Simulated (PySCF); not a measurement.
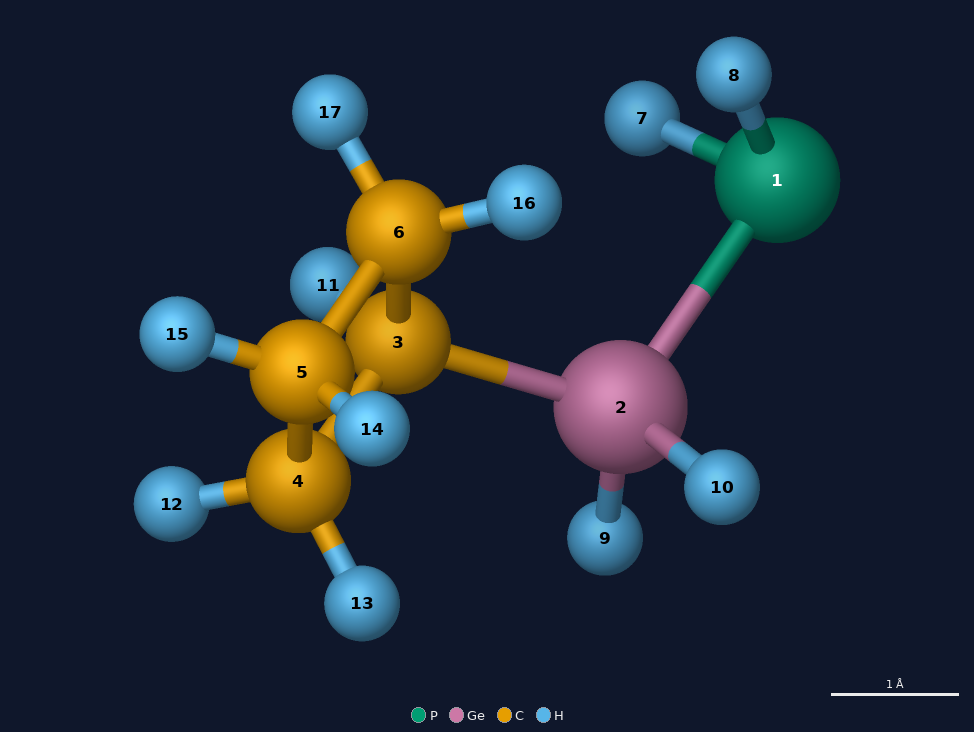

Atoms carry their numbers in the input. The computed structure is the end point of a PBE0-D3(BJ)/def2-SVP optimisation. No frequency run is at hand to confirm it as a minimum.

Give these bond angles: P1–Ge2–H10, Ge2–P1–H8, Ge2–C3–H11, C3–C4–C5, C3–C4–H13, C3–C6–H16, C3–C6–H17, C4–C3–C6, C4–C5–H15, C5–C6–H16, C6–C3–H11, C6–C5–H14.

```tsv
angle	degrees
P1–Ge2–H10	107.4
Ge2–P1–H8	93.3
Ge2–C3–H11	107.7
C3–C4–C5	89.9
C3–C4–H13	115.7
C3–C6–H16	115.6
C3–C6–H17	114.1
C4–C3–C6	89.8
C4–C5–H15	114.7
C5–C6–H16	114.7
C6–C3–H11	113.5
C6–C5–H14	114.4
```

Run time: the PBE0-D3(BJ)/def2-SVP geometry optimisation behind this (17 atoms in its input) needed 67 s on one thread (processor not recorded).
